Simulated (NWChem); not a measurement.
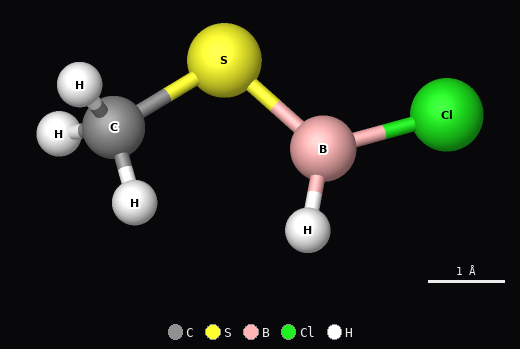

Figure 1. The structure (ball-and-stick view, seen at a tilt). Bond lengths as drawn: B–Cl 1.75 Å, B–H 1.19 Å, B–S 1.77 Å, C–H 1.09 Å and C–S 1.81 Å.

Energy and gradient calculation of CH4BClS

The run: energy and gradient calculation of CH4BClS. Method and program: B3LYP/6-31G*, RKS (NWChem 7.3.0).

The geometry comes from this level: PBE0-D4/def2-TZVP.

**The input**
```python
from ase import Atoms
from ase.calculators.nwchem import NWChem

atoms = Atoms(['C', 'S', 'B', 'Cl', 'H', 'H', 'H', 'H'], positions=[
    [-0.471000, 1.184200, 0.216300],
    [0.979400, 0.341100, -0.461900],
    [0.578900, -1.367600, -0.269600],
    [1.728300, -2.572200, -0.805600],
    [-1.201900, 0.455300, 0.560900],
    [-0.157800, 1.812600, 1.049100],
    [-0.912200, 1.808700, -0.559500],
    [-0.451500, -1.719100, 0.214500],
])

calc = NWChem(
    label='mol',
    theory='dft',
    memory='2200 mb',
    basis='6-31G*',
    dft={'xc': 'b3lyp', 'mult': '1', 'grid': 'xfine', 'convergence': 'energy 1e-08', 'iterations': '100', 'mulliken': None},
)
atoms.calc = calc

forces = atoms.get_forces()
print("Total energy (eV):", round(atoms.get_potential_energy(), 6))
print("forces (eV/A):")
for s, f in zip(atoms.symbols, forces):
    print(f"{s:2s} {f[0]:10.5f} {f[1]:10.5f} {f[2]:10.5f}")
print("dipole (e A):", atoms.get_dipole_moment().round(4))
```

**File mol.nwi**
```
title "mol"

permanent_dir mol

scratch_dir mol

start mol

geometry units angstrom nocenter noautosym noautoz
  C  -4.7099999999999997e-01 1.1841999999999999e+00 2.1629999999999999e-01
  S  9.7940000000000005e-01 3.4110000000000001e-01 -4.6189999999999998e-01
  B  5.7889999999999997e-01 -1.3675999999999999e+00 -2.6960000000000001e-01
  Cl 1.7282999999999999e+00 -2.5722000000000000e+00 -8.0559999999999998e-01
  H  -1.2019000000000000e+00 4.5529999999999998e-01 5.6089999999999995e-01
  H  -1.5780000000000000e-01 1.8126000000000000e+00 1.0490999999999999e+00
  H  -9.1220000000000001e-01 1.8087000000000000e+00 -5.5950000000000000e-01
  H  -4.5150000000000001e-01 -1.7191000000000001e+00 2.1450000000000000e-01
end

memory 2200 mb

basis noprint
   * library 6-31G*
end

dft
  xc b3lyp
  mult 1
  grid xfine
  convergence energy 1e-08
  iterations 100
  mulliken
end

task dft gradient
```

Launched with:
```bash
export ASE_NWCHEM_COMMAND="nwchem PREFIX.nwi > PREFIX.nwo"
python run.py
```

**What the program printed**
```
Total energy (eV): -25138.363586
forces (eV/A):
C    -0.31002    0.21633    0.14522
S     0.53973    0.14758   -0.25336
B    -0.31126   -0.12886    0.14594
Cl    0.26112   -0.35615   -0.12151
H    -0.11421   -0.01517    0.05332
H    -0.01579    0.07235    0.08886
H    -0.07888    0.07199   -0.04499
H     0.02936   -0.00797   -0.01352
dipole (e A): [-0.3875  0.3521  0.1809]
```

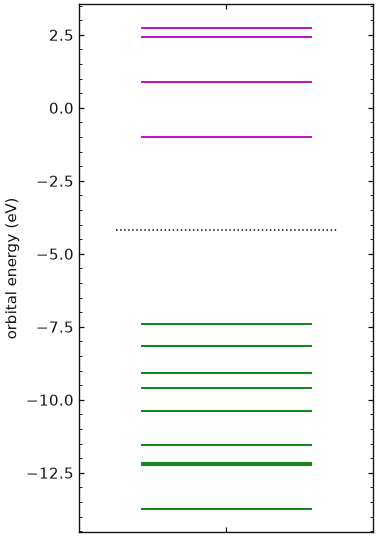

Figure 2. Orbital energies near the frontier; the dotted line parts filled from empty levels, and levels within 0.02 eV of each other stand side by side. Highest filled −7.39 eV, lowest empty −1.00 eV, 6.39 eV apart.

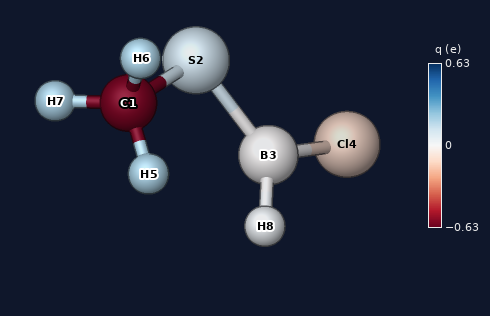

Figure 3. Mulliken charges, as the colour of each atom (ball-and-stick view, seen at a tilt; atoms are numbered from 1 in the order of the input). By element: C −0.60, S +0.11, B −0.01, Cl −0.12 and H +0.02 to +0.20 e.

**Summary**

```csv
quantity,value
outcome,converged
total energy,−923.817830 hartree
basis functions,76
largest force,0.614 eV/Å
HOMO,−7.39 eV
LUMO,−1.00 eV
dipole moment,2.66 D
hardware,"1 thread of Intel Xeon @ 2.50GHz (Skylake/Cascade Lake), 16 GiB of memory available, shared host"
wall time,54 s
peak memory,0.14 GiB
```
